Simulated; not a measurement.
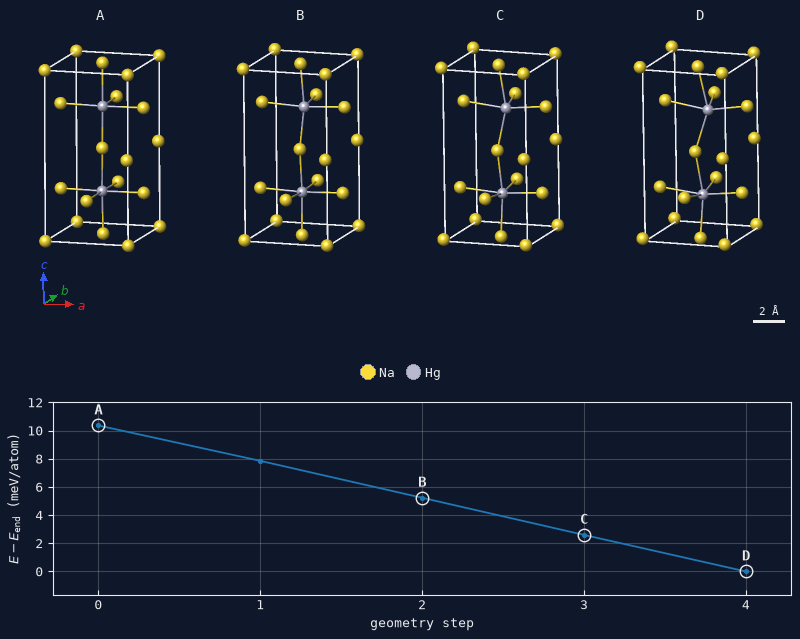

Frames of a relaxation of solid Na4Hg (a generated structure, set up in P1) (coarse preliminary run), marked on the history of the run. A ball-and-stick model of the cell of the calculation, seen slightly off an axis.

Level of theory: DFT PBE, scalar-relativistic, plane waves, PAW. Settings: plane-wave cutoff 420 eV; k-point mesh 4 × 4 × 2; occupations gaussian; smearing width 0.2 eV; no spin polarisation; cell and atoms relaxed; force threshold 0.025 eV/Å; at most 60 steps.

**What happens along the run?**

The run was cut off at its time limit before the relaxation converged, so the last structure is only a point on the way. The energy falls by 10.4 meV per atom in 4 geometry steps. Largest force component: 0.41 eV/Å at the start, 0.13 eV/Å at the end. The pressure goes from 0.10 to −0.22 GPa. The largest move relative to the cell is that of a Hg atom, 0.55 Å roughly along [3 0 −1]. Largest moves by element: Hg 0.55 Å, Na 0.50 Å. Cell: a 5.907 → 5.850 Å (−1.0 %), b 5.807 → 5.892 Å (+1.5 %), c 11.717 → 11.720 Å (0.0 %), α 90.6° → 89.6°, β 88.0° → 89.8°, γ 90.0° → 90.2°. Volume +0.6 %. Among the contacts that change: Hg–Na 2.787 → 3.076 Å, Hg–Na 2.862 → 3.004 Å, Hg–Na 2.920 → 3.006 Å, Hg–Na 2.888 → 2.968 Å. Among the angles between lasting bonds that change: Na–Hg–Na 179.0° → 150.4°, Hg–Na–Hg 176.3° → 149.4°, Na–Hg–Na 176.3° → 149.4°. The space group stays P1 (No. 1). Cost: 5.3 min on 1 thread of AMD EPYC 7R43 64-Core Processor (Zen 3), with other jobs on the host, peak memory 0.78 GiB. From step 0 to 2: a Na atom moves most (0.18 Å), volume +0.7 %, energy −5.1 meV per atom. From step 2 to 3: a Hg atom moves most (0.20 Å), volume +0.2 %, energy −2.6 meV per atom. From step 3 to 4: a Hg atom moves most (0.19 Å), volume −0.3 %, energy −2.6 meV per atom.

```json
{"step": "0", "E − E(0), meV/atom": "0.00", "largest force component, eV/Å": "0.4094", "pressure, GPa": "0.10", "volume, Å³/atom": "40.165"}
{"step": "1", "E − E(0), meV/atom": "-2.51", "largest force component, eV/Å": "0.2117", "pressure, GPa": "0.06", "volume, Å³/atom": "40.235"}
{"step": "2", "E − E(0), meV/atom": "-5.13", "largest force component, eV/Å": "0.0375", "pressure, GPa": "-0.04", "volume, Å³/atom": "40.449"}
{"step": "3", "E − E(0), meV/atom": "-7.77", "largest force component, eV/Å": "0.0968", "pressure, GPa": "-0.14", "volume, Å³/atom": "40.528"}
{"step": "4", "E − E(0), meV/atom": "-10.37", "largest force component, eV/Å": "0.1288", "pressure, GPa": "-0.22", "volume, Å³/atom": "40.393"}
```
